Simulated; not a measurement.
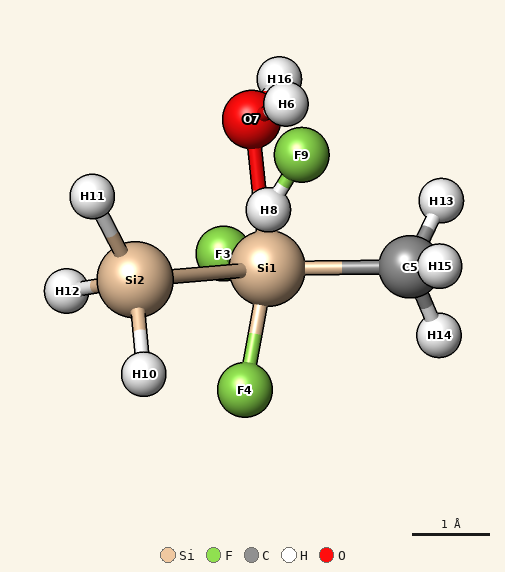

This is the input geometry for a relaxation of CH9F3OSi2 (started from a transition state, displaced along its imaginary mode). Style: ball-and-stick. Shown at a tilt.

These are results of RKS PBE0-D4/def2-TZVP, not measurements.

Input
```yaml
crystal:
  periodic: [false, false, false]
  atoms:
    - {symbol: Si, position_ang: [-0.561972, 0.500051, -0.362870]}
    - {symbol: Si, position_ang: [1.417561, -0.557812, -1.488969]}
    - {symbol: F, position_ang: [-1.961074, 0.376806, -1.152321]}
    - {symbol: F, position_ang: [0.093709, 1.699272, -1.241102]}
    - {symbol: C, position_ang: [-0.781297, 1.352102, 1.288226]}
    - {symbol: H, position_ang: [-0.197112, -1.463495, 1.019847]}
    - {symbol: O, position_ang: [-0.963506, -1.303882, 0.311975]}
    - {symbol: H, position_ang: [1.191802, -0.588440, 0.489532]}
    - {symbol: F, position_ang: [1.118414, -1.045665, 1.222203]}
    - {symbol: H, position_ang: [2.516398, 0.393774, -1.710122]}
    - {symbol: H, position_ang: [1.979507, -1.936773, -1.312952]}
    - {symbol: H, position_ang: [0.481457, -0.610585, -2.620619]}
    - {symbol: H, position_ang: [-1.578686, 0.906169, 1.881028]}
    - {symbol: H, position_ang: [-1.029793, 2.403541, 1.125012]}
    - {symbol: H, position_ang: [0.132319, 1.313351, 1.882636]}
    - {symbol: H, position_ang: [-1.857827, -1.438314, 0.668495]}
basis:
  gaussian: {orbitals: def2-TZVP}
hamiltonian: {xc: pbe0, dispersion: d4}
relax: {f_tol: 0.005, max_steps: 200}
```

Launched with:
```bash
dft run in.yaml --threads 4 --pin off --events-out ev --progress --plain --max-ram 46080MiB --backend cuda --devices 0, --max-vram 37GiB
```

What does the optimiser find from here?

Answer. After 37 accepted moves (42 points after the start) the energy has fallen by 1.867 eV. Largest force component: 7.3 eV/Å at the start, 0.0024 eV/Å at the end. The line search rejected the trial steps at points 14, 19, 25, 34, 40 of the run, counted from 0. H11 moves most after the best rigid fit: 1.35 Å. Largest moves by element: H 1.35 Å, F 1.01 Å, Si 0.71 Å, O 0.47 Å, C 0.40 Å. Some distances before and after: Si1–O7 1.967 → 2.998 Å, Si2–H8 1.992 → 2.915 Å, Si1–Si2 2.511 → 2.347 Å, H6–O7 1.055 → 0.962 Å. Bonds break: Si1–O7 (1.97 → 3.00 Å). Bond angles that change, for instance: Si2–Si1–F4 75.5° → 107.1°, Si1–Si2–H12 81.9° → 113.1°, Si1–Si2–H11 129.1° → 110.1°.

Final geometry:

```xyz
16

Si   -0.5213    1.1409   -0.6759
Si    1.1368   -0.2875   -1.5234
F    -1.9803    0.6016   -1.0658
F    -0.3956    2.5282   -1.4656
C    -0.4545    1.5182    1.1301
H    -0.8426   -2.0288    1.0167
O    -0.9075   -1.7274    0.1055
H     1.3661   -1.4574    1.1367
F     1.1116   -1.6978    1.9993
H     2.1678    0.4966   -2.2570
H     1.8745   -0.9446   -0.3983
H     0.5973   -1.3416   -2.4139
H    -0.4811    0.6084    1.7309
H    -1.2984    2.1542    1.4106
H     0.4676    2.0564    1.3646
H    -1.8406   -1.6192   -0.0944
```

The end point in the same view:

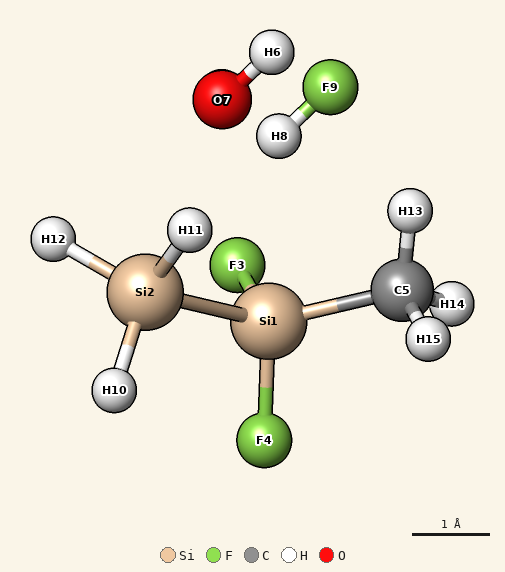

Timing: the PBE0-D4/def2-TZVP run behind this (16 atoms in its input) took 73 s of wall time on one NVIDIA H100 GPU, with 4 threads of AMD EPYC 7R13. The host and GPU were shared, and the program was a development build.
